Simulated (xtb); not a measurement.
# Property calculation, with input and output: AlH3SeO2

AlH3SeO2, SMILES [OH][Al]([OH])[SeH], computed with GFN2-xTB, ALPB solvent ether (xtb 6.7.1).

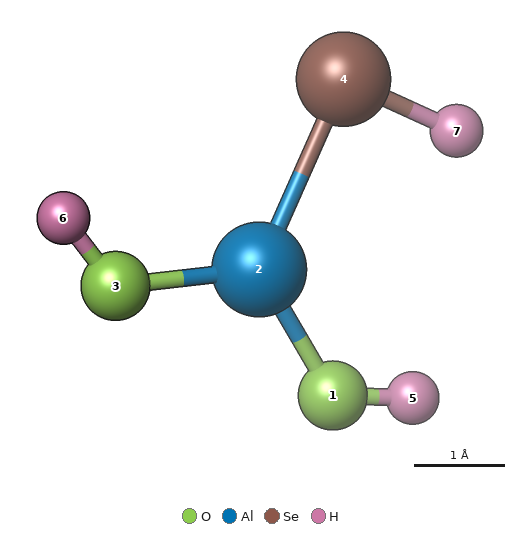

Fig. 1: The structure (ball-and-stick view, seen at a tilt; atoms are numbered from 1 in the order of the input). Sticks mark near contacts. Bond lengths as drawn: Al–O 1.67 to 1.69 Å, Al–Se 2.32 Å, H–O 0.94 to 0.99 Å and H–Se 1.47 Å.

Input (input.xyz):
```
7
AlH3O2Se
O     -1.19121     1.08069     0.50739
Al     0.11188     0.05022     0.30081
O      1.18517    -0.08013     1.59700
Se     0.50284    -1.13841    -1.64928
H     -1.84751     1.25274    -0.14836
H      1.98682    -0.65971     1.59056
H     -0.70044    -0.56468    -2.25696
```

Run as:
```bash
xtb input.xyz --gfn 2 --fod --json --alpb ether -P 1 | tee input.out
```

What the program printed:
```
* xtb version 6.7.1
   ID    Z sym.   atoms
    1    8 O      1, 3
    2   13 Al     2
    3   34 Se     4
    4    1 H      5-7

           -------------------------------------------------
          |                Calculation Setup                |
           -------------------------------------------------

          program call               : xtb input.xyz --gfn 2 --fod --json --alpb ether -P 1
          coordinate file            : input.xyz
          omp threads                :                     1

           -------------------------------------------------
          |                 G F N 2 - x T B                 |
           -------------------------------------------------

      * Hamiltonian:
        H0-scaling (s, p, d)           1.850000    2.230000    2.230000
        zeta-weighting                 0.500000
      * Dispersion:
        s8                             2.700000
        a1                             0.520000
        a2                             5.000000
        s9                             5.000000
      * Repulsion:
        kExp                           1.500000    1.000000
        rExp                           1.000000
      * Coulomb:
        alpha                          2.000000
        third order                    shell-resolved
        anisotropic                    true
        a3                             3.000000
        a5                             4.000000
        cn-shift                       1.200000
        cn-exp                         4.000000
        max-rad                        5.000000

      * Solvation model:               ALPB
        Solvent                        ether
        Parameter file                 internal GFN2-xTB/ALPB
        Dielectric constant                4.3300E+00
        Reference state                gsolv [1 M gas/solution]
        Free energy shift                  4.9534E-03 Eh       3.1083E+00 kcal/mol
        Temperature                        2.9815E+02 K
        Density                            7.1300E-01 kg/L
        Solvent mass                       7.4120E+01 g/mol
        Interaction kernel             P16
        Born radius scaling (c1)           1.5847E+00
        Born radii integrator          GBOBC
        Born offset                        0.0000E+00 a0       0.0000E+00 AA
        H-bond correction              true
        Ion screening                  false
        Surface tension                    1.0000E-05 Eh       1.5569E+01 dyn/cm
        Grid points                               230 per atom

          ...................................................
          :                      SETUP                      :
          :.................................................:
          :  # basis functions                  31          :
          :  # atomic orbitals                  29          :
          :  # shells                           13          :
          :  # electrons                        24          :
          :  max. iterations                   250          :
          :  Hamiltonian                  GFN2-xTB          :
          :  restarted?                      false          :
          :  GBSA solvation                   true          :
          :  PC potential                    false          :
          :  electronic temp.         5000.0000000     K    :
          :  accuracy                    1.0000000          :
          :  -> integral cutoff          0.2500000E+02      :
          :  -> integral neglect         0.1000000E-07      :
          :  -> SCF convergence          0.1000000E-05 Eh   :
          :  -> wf. convergence          0.1000000E-03 e    :
          :  Broyden damping             0.4000000          :
          :  net charge                          0          :
          :  unpaired electrons                  0          :
          ...................................................

 iter      E             dE          RMSdq      gap      omega  full diag
   1    -14.1034957 -0.141035E+02  0.122E+01    4.46       0.0  T
   2    -14.1373655 -0.338698E-01  0.650E+00    4.04       1.0  T
   3    -14.1442909 -0.692538E-02  0.245E+00    3.83       1.0  T
   4    -14.1451283 -0.837375E-03  0.107E+00    3.82       1.0  T
   5    -14.1452983 -0.170031E-03  0.301E-01    3.87       1.0  T
   6    -14.1452668  0.315288E-04  0.162E-01    3.82       1.0  T
   7    -14.1452921 -0.253046E-04  0.170E-01    3.86       1.0  T
   8    -14.1453501 -0.580595E-04  0.226E-02    3.84       1.7  T
   9    -14.1453509 -0.745539E-06  0.115E-02    3.84       3.3  T
  10    -14.1453509 -0.151229E-07  0.353E-03    3.84      10.7  T
  11    -14.1453509 -0.140367E-07  0.980E-04    3.84      38.6  T
  12    -14.1453509  0.448423E-08  0.117E-03    3.84      32.2  T
  13    -14.1453509 -0.433261E-08  0.392E-04    3.84      96.3  T

   *** convergence criteria satisfied after 13 iterations ***

         #    Occupation            Energy/Eh            Energy/eV
      -------------------------------------------------------------
         1        2.0000           -0.7431469             -20.2221
       ...           ...                  ...                  ...
         6        2.0000           -0.4928935             -13.4123
         7        1.9999           -0.4788905             -13.0313
         8        1.9999           -0.4724822             -12.8569
         9        1.9998           -0.4640764             -12.6282
        10        1.9998           -0.4615469             -12.5593
        11        1.9947           -0.4117878             -11.2053
        12        1.9797           -0.3904970             -10.6260 (HOMO)
        13        0.0258           -0.2493170              -6.7843 (LUMO)
        14        0.0004           -0.1843067              -5.0152
        15        0.0000           -0.1430821              -3.8935
        16        0.0000           -0.0878329              -2.3901
        17                         -0.0515729              -1.4034
       ...                                ...                  ...
        29                          1.3207764              35.9402
      -------------------------------------------------------------
                  HL-Gap            0.1411800 Eh            3.8417 eV
             Fermi-level           -0.3179803 Eh           -8.6527 eV

 SCC (total)                   0 d,  0 h,  0 min,  0.004 sec
 SCC setup                      ...        0 min,  0.000 sec (  4.118%)
 Dispersion                     ...        0 min,  0.000 sec (  0.573%)
 classical contributions        ...        0 min,  0.000 sec (  0.120%)
 integral evaluation            ...        0 min,  0.001 sec ( 13.671%)
 iterations                     ...        0 min,  0.003 sec ( 57.538%)
 molecular gradient             ...        0 min,  0.001 sec ( 22.391%)
 printout                       ...        0 min,  0.000 sec (  1.295%)

         :::::::::::::::::::::::::::::::::::::::::::::::::::::
         ::                     SUMMARY                     ::
         :::::::::::::::::::::::::::::::::::::::::::::::::::::
         :: total energy             -14.072729529047 Eh    ::
         :: w/o Gsasa/hb/shift       -14.058205260612 Eh    ::
         :: gradient norm              0.055138660138 Eh/a0 ::
         :: HOMO-LUMO gap              3.841703755098 eV    ::
         ::.................................................::
         :: SCC energy               -14.145348011195 Eh    ::
         :: -> isotropic ES            0.097881648747 Eh    ::
         :: -> anisotropic ES         -0.000602363331 Eh    ::
         :: -> anisotropic XC         -0.001079582249 Eh    ::
         :: -> dispersion             -0.003338965174 Eh    ::
         :: -> Gsolv                  -0.017493567573 Eh    ::
         ::    -> Gelec               -0.002969299137 Eh    ::
         ::    -> Gsasa               -0.010204286404 Eh    ::
         ::    -> Ghb                 -0.009273419608 Eh    ::
         ::    -> Gshift               0.004953437577 Eh    ::
         :: repulsion energy           0.072618482148 Eh    ::
         :: add. restraining           0.000000000000 Eh    ::
         :: total charge               0.000000000066 e     ::
         :::::::::::::::::::::::::::::::::::::::::::::::::::::

           -------------------------------------------------
          |                Property Printout                |
           -------------------------------------------------

    * Orbital Energies and Occupations

         #    Occupation            Energy/Eh            Energy/eV
      -------------------------------------------------------------
         1        2.0000           -0.7431469             -20.2221
         2        2.0000           -0.6800926             -18.5063
         3        2.0000           -0.6694861             -18.2176
         4        2.0000           -0.5691021             -15.4861
         5        2.0000           -0.5417120             -14.7407
         6        2.0000           -0.4928935             -13.4123
         7        1.9999           -0.4788905             -13.0313
         8        1.9999           -0.4724822             -12.8569
         9        1.9998           -0.4640764             -12.6282
        10        1.9998           -0.4615469             -12.5593
        11        1.9947           -0.4117878             -11.2053
        12        1.9797           -0.3904970             -10.6260 (HOMO)
        13        0.0258           -0.2493170              -6.7843 (LUMO)
        14        0.0004           -0.1843067              -5.0152
        15        0.0000           -0.1430821              -3.8935
        16        0.0000           -0.0878329              -2.3901
        17                         -0.0515729              -1.4034
        18                         -0.0292223              -0.7952
        19                         -0.0106806              -0.2906
        20                          0.0376178               1.0236
        21                          0.1088738               2.9626
        22                          0.1436257               3.9083
        23                          0.1907494               5.1906
       ...                                ...                  ...
        29                          1.3207764              35.9402
      -------------------------------------------------------------
                  HL-Gap            0.1411800 Eh            3.8417 eV
             Fermi-level           -0.3179803 Eh           -8.6527 eV

     #   Z          covCN         q      C6AA      α(0)
     1   8          1.542    -0.506    23.115     6.486
     2  13          2.327     0.426   104.771    21.799
     3   8          1.536    -0.511    23.230     6.502
     4  34          1.763    -0.304   246.028    27.333
     5   1          0.818     0.363     0.557     1.171
     6   1          0.807     0.362     0.561     1.176
     7   1          0.923     0.170     1.265     1.759

 Mol. C6AA /au·bohr⁶  :       1414.003800
 Mol. C8AA /au·bohr⁸  :      79091.536544
 Mol. α(0) /au        :         66.225718

NFOD :     0.0526

 Loewdin FODpop      n(s)   n(p)   n(d)
     1      0.0023   0.000  0.002  0.000
     2      0.0171   0.006  0.001  0.010
     3      0.0021   0.000  0.002  0.000
     4      0.0301   0.000  0.026  0.004
     5      0.0002   0.000  0.000  0.000
     6      0.0002   0.000  0.000  0.000
     7      0.0005   0.001  0.000  0.000

Wiberg/Mayer (AO) data.
largest (>0.10) Wiberg bond orders for each atom

 ---------------------------------------------------------------------------
     #   Z sym  total        # sym  WBO       # sym  WBO       # sym  WBO
 ---------------------------------------------------------------------------
     1   8      2.246 --     2      1.329     5      0.824
     2  13      3.852 --     1      1.329     3      1.322     4      1.073
     3   8      2.234 --     2      1.322     6      0.823
     4  34      2.115 --     2      1.073     7      0.910
     5   1      0.868 --     1      0.824
     6   1      0.869 --     3      0.823
     7   1      0.969 --     4      0.910
 ---------------------------------------------------------------------------

Topologies differ in total number of bonds
Writing topology from bond orders to xtbtopo.mol

molecular dipole:
                 x           y           z       tot (Debye)
 q only:       -0.338      -0.036      -0.579
   full:       -0.327       0.046      -0.371       1.262
molecular quadrupole (traceless):
                xx          xy          yy          xz          yz          zz
 q only:        5.579      -1.987      -2.181       5.979      -5.391      -3.398
  q+dip:        8.226      -2.748      -2.098       7.266      -7.948      -6.129
   full:        8.270      -1.918      -1.763       7.193      -8.733      -6.507

 cube_pthr     :   0.050
 cube_step     :   0.400
 cube_boundoffset     :   3.000
 non-zero P (%):   0.000   nmat:       0
 Grid Boundaries (x y z) :
   6.7545456589183832        5.3673355053570102        6.0178926210188433
  -6.4912879124975102       -5.1512831175291556       -7.2650362742233492
 Total # of points       31212
 writing fod.cub
 N    (numint) :  0.000
cpu  time for cube

           -------------------------------------------------
          | TOTAL ENERGY              -14.072729529047 Eh   |
          | GRADIENT NORM               0.055138660138 Eh/α |
          | HOMO-LUMO GAP               3.841703755098 eV   |
           -------------------------------------------------

------------------------------------------------------------------------
------------------------------------------------------------------------
 total:
 *  cpu-time:     0 d,  0 h,  0 min,  0.030 sec
 * ratio c/w:     1.000 speedup
 SCF:
 *  cpu-time:     0 d,  0 h,  0 min,  0.005 sec
 * ratio c/w:     1.000 speedup
```

File fod:
```
0.00234492
    0.01712173
    0.00212993
    0.03006829
    0.00018711
    0.00019912
    0.00053343
```

Standard error:
```
normal termination of xtb
```

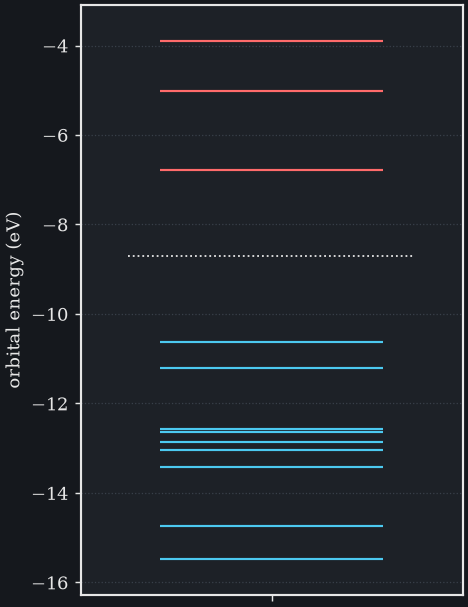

Fig. 2: Orbital energies near the frontier; the dotted line parts filled from empty levels, and levels within 0.02 eV of each other stand side by side. Highest filled −10.63 eV, lowest empty −6.78 eV, 3.85 eV apart.

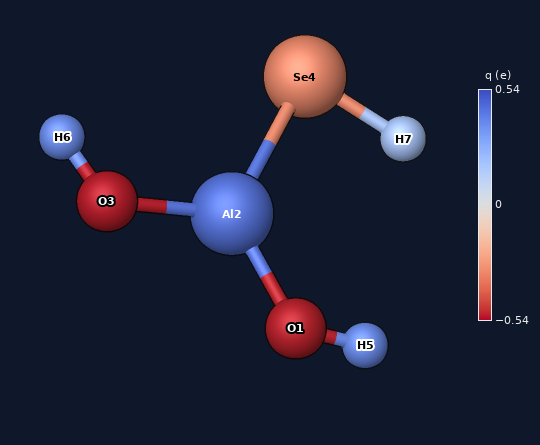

Fig. 3: Mulliken charges, as the colour of each atom (ball-and-stick view, seen at a tilt; atoms are numbered from 1 in the order of the input). By element: O −0.51, Al +0.43, Se −0.30 and H +0.17 to +0.36 e.

Results in brief:

- outcome: converged
- electrons treated: 24
- total energy: −14.072730 hartree
- dispersion energy: −0.003339 hartree
- solvation energy: −0.017494 hartree
- basis functions: 31
- HOMO: −10.63 eV
- LUMO: −6.78 eV
- dipole moment: 1.26 D
- hardware: 1 thread of Arm Neoverse V1, 24 GiB of memory available, shared host
- peak memory: 0.072 GiB
